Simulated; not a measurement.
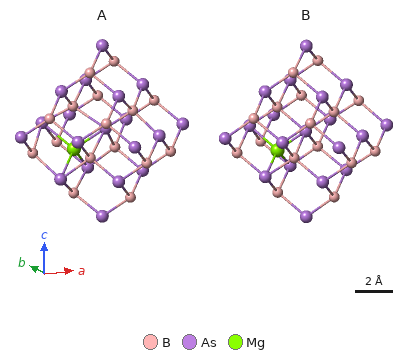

Two geometries of a defect cell of composition B32As32Mg (cell charge −1), drawn at one scale. One is the start of a relaxation, the other its converged end. The picture is a ball-and-stick view of the atoms within 5.0 Å of the atom that moves most (axes of the cell of the calculation (origin shifted)), seen slightly off an axis.

These are results of an electronic-structure code, DFT, PBEsol, PAW, plane waves, not measurements. (plane-wave cutoff 420 eV; k-point mesh 1 × 1 × 1; mesh shifted by (0.25, 0.25, 0.25); collinear spin; atoms relaxed in a fixed cell; force threshold 0.03 eV/Å; at most 80 steps)

> Which geometry has the lower energy?

Structure A is the relaxed one. The atoms of the start lie slightly off their symmetric places, so part of the fall in energy undoes that. The largest move is that of an As atom, 0.28 Å roughly along [1 −1 1]. By element the largest moves are As 0.28 Å, B 0.20 Å, Mg 0.09 Å. The cell doesn't change. Some distances before and after: As–As 3.314 → 3.739 Å, As–Mg 2.040 → 2.307 Å, As–Mg 2.054 → 2.288 Å, As–Mg 2.079 → 2.287 Å. Bond angles that change, for instance: As–B–As 108.6° → 120.0°, As–B–As 107.7° → 118.3°, B–As–B 110.6° → 102.4°. The energy falls by 3.941 eV per cell of the calculation in 6 geometry steps. Largest force component: 5.2 eV/Å at the start, 0.021 eV/Å at the end. The program noted that the starting moments weren't kept. The run took 7 s on 1 × NVIDIA GB200 with 8 threads of Arm Neoverse-V2, peak memory 1.9 GiB.

Limits of the set-up: the cell is charged, on a uniform background, and energies carry no finite-size correction.
